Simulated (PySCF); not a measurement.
## CH7BClSi2: EPR calculation

- system: CH7BClSi2, multiplicity 2
- method: UKS BHandHLYP, IGLO-III on B C Cl Si, pcH-1 on H, non-relativistic, mean-field spin-orbit, GIAO (PySCF 2.14.0)

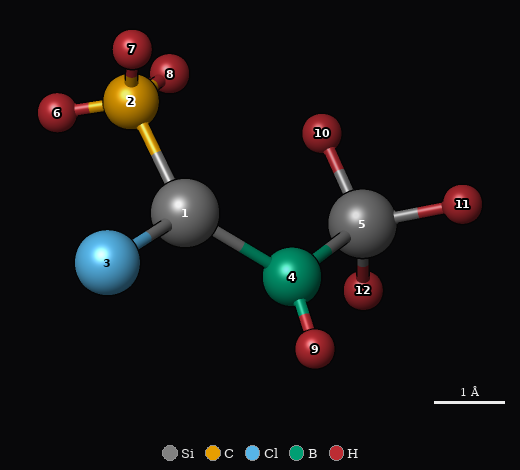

Fig. 1: The structure as given in the input (ball-and-stick view, seen at a tilt; atoms are numbered from 1 in the order of the input). Bond lengths as drawn: B–H 1.21 Å, B–Si 1.90 to 2.00 Å, Cl–Si 2.06 Å, C–H 1.10 Å, C–Si 1.86 Å and H–Si 1.50 Å.

## Input
```
{"job": {"kind": "epr", "xc": "BHandHLYP"}, "charge": 0, "multiplicity": 2}
Si    -0.175262     0.670387    -1.129173
C     -1.812266    -0.203068    -0.988635
Cl    -0.209375     1.813484    -2.846625
B      1.332288     0.605877     0.027541
Si     1.268602    -0.523263     1.679726
H     -2.637661     0.525778    -0.973564
H     -1.968287    -0.863327    -1.856609
H     -1.842040    -0.805269    -0.068577
H      2.304297     1.259795    -0.264261
H     -0.033317    -1.253411     1.846746
H      2.351207    -1.562126     1.676069
H      1.460412     0.307423     2.914456
```

The first line tells a small driver script what to run in PySCF; the rest is the geometry in Å.

Run as:
```bash
OMP_NUM_THREADS=1 python <driver script> task.json out
```

## What the program printed
```
UKS, coarse grid
  cycle   1  E = -1106.30668757  |g| = 2.74e-01
  cycle   2  E = -1106.32969990  |g| = 2.04e-01
  cycle   3  E = -1106.35004771  |g| = 3.35e-02
  cycle   4  E = -1106.35073712  |g| = 9.88e-03
  cycle   5  E = -1106.35083165  |g| = 4.14e-03
  cycle   6  E = -1106.35085744  |g| = 1.81e-03
  cycle   7  E = -1106.35086628  |g| = 8.90e-04
UKS, final grid
  cycle   1  E = -1106.35087758  |g| = 6.20e-04
  cycle   2  E = -1106.35087807  |g| = 4.87e-04
  cycle   3  E = -1106.35087827  |g| = 1.75e-04
  cycle   4  E = -1106.35087841  |g| = 6.51e-05
  cycle   5  E = -1106.35087841  |g| = 8.24e-06
E = -1106.35087841 Eh   <S^2> = 0.7538 (exact 0.7500)
g shifts (ppm)      1          2          3
  rmc          -102       -102       -102
  gc            -10         11         25
  oz_so         -57        763       3750
  total        -169        673       3673
hyperfine (MHz)  atom isotope    a_iso     a_fc   dipolar eigenvalues
    0  29Si     -63.75     -64.13   -107.46     52.32     55.14
    1   13C      -7.38      -7.42     -0.96     -0.22      1.18
    2  35Cl       6.95       6.81     -9.52     -8.33     17.85
    3   11B       1.96       2.17    -19.04    -17.28     36.32
    4  29Si      26.54      26.59     -1.50     -0.06      1.56
    5    1H      26.75      26.75     -1.95     -1.63      3.57
    6    1H      28.39      28.38     -2.01     -1.61      3.61
    7    1H       0.65       0.64     -2.41     -1.52      3.93
    8    1H     -22.68     -22.63     -9.95      0.25      9.70
    9    1H      -0.30      -0.29     -1.80     -1.50      3.30
   10    1H      28.04      28.04     -1.53     -1.08      2.61
   11    1H      28.38      28.38     -1.54     -1.08      2.62
```

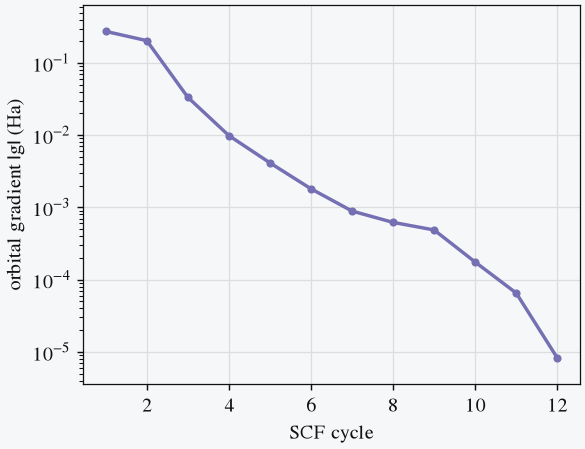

Fig. 2: Convergence of the self-consistent field: orbital gradient |g| against the SCF cycle. All cycles printed in the log are drawn one after another.

## Results in brief

| quantity | value |
| --- | --- |
| outcome | converged |
| total energy | −1106.350878 hartree |
| ⟨S²⟩ | 0.754 |
| isotropic g | 2.0037 |
| hardware | 1 CPU thread, shared host |
| wall time | 93 s |
| peak memory | 0.96 GiB |

Hardware used: one thread of Arm Neoverse V1. The machine was shared with other jobs.
